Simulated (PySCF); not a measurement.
**C5H8 (Spiropentane): density, localisation and related maps**

```xyz
13

C     1.3979   -0.4652    0.0362
C     0.9052    0.4486   -1.0722
C     0.0006   -0.0013   -0.0013
C    -0.9611    0.6124    0.9310
C    -1.3409   -0.6000    0.1006
H     1.6055   -1.4978   -0.2210
H     2.0638   -0.0395    0.7782
H     0.7896    0.0193   -2.0609
H     1.2456    1.4779   -1.0616
H    -0.8133    0.4661    1.9949
H    -1.4039    1.5646    0.6611
H    -1.4453   -1.5472    0.6178
H    -2.0376   -0.4514   -0.7168
```

Geometry: PBE0-D3(BJ)/def2-TZVP.

Computed with PBE0/aug-cc-pVTZ, SCF density, gas phase (PySCF).

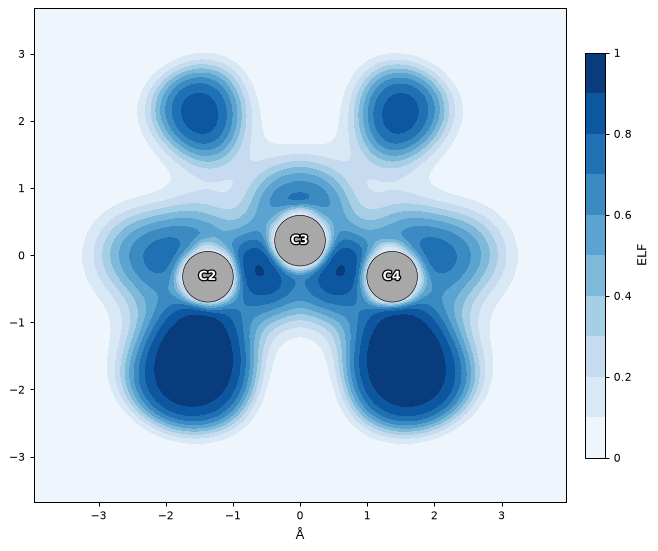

Figure 1. ELF on the plane of atoms C2, C3 and C4. Grey discs cover the atomic cores.

**Interpret the plot.**

Atoms in the plane: C.
C–C (1.47 Å): the ELF peaks at about 0.90 between the atoms (localised, covalent bonding).

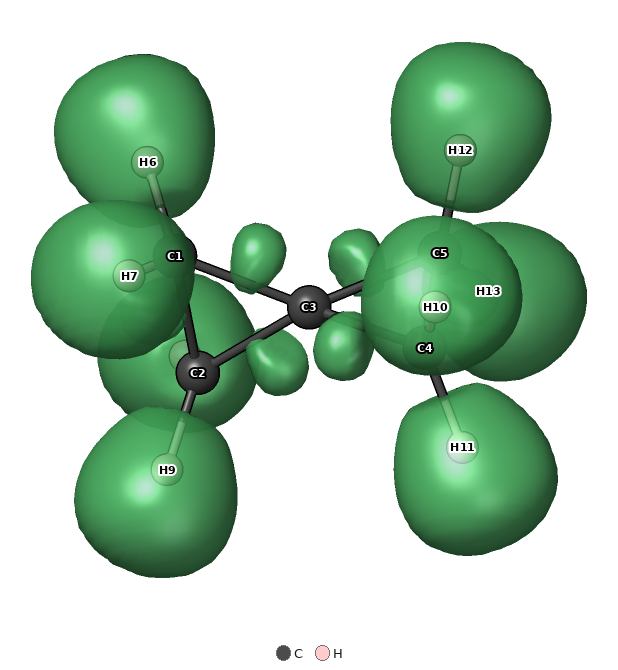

Figure 2. Isosurface of the ELF at 0.85 (green), seen at a tilt. Core shells and regions of very low density are left out.

**Describe the localisation domains.**

At this value the surface marks out six regions between bonded C–C atoms (shared pairs) and eight regions around hydrogen nuclei.


 C–H (1.08 Å): the ELF climbs to about 1 towards the hydrogen, as it does in any bond to H (a covalent bond by its length).

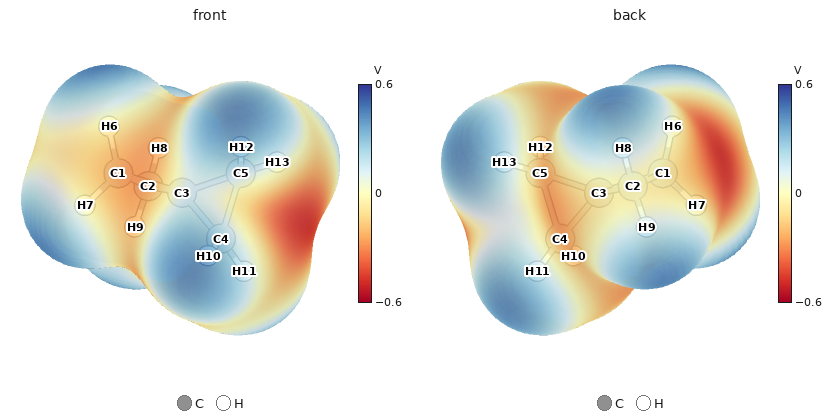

Figure 3. The electrostatic potential painted on the density surface at 0.001 e/bohr³, seen from the front and from behind; the colour scale runs from red (negative) to blue (positive).

**Where is the surface potential most negative and most positive?**

The most negative region (about −0.5 V) lies over C1, C2, C4 and C5, the most positive (about +0.4 V) over the H atoms.

Timing: the TDDFT PBE0/aug-cc-pVTZ run behind this (13 atoms in its input) took 2 min (wall time) on 2 threads of Intel Xeon at 2.5 GHz, with a peak memory of 1.9 GiB. The host was shared with other jobs.
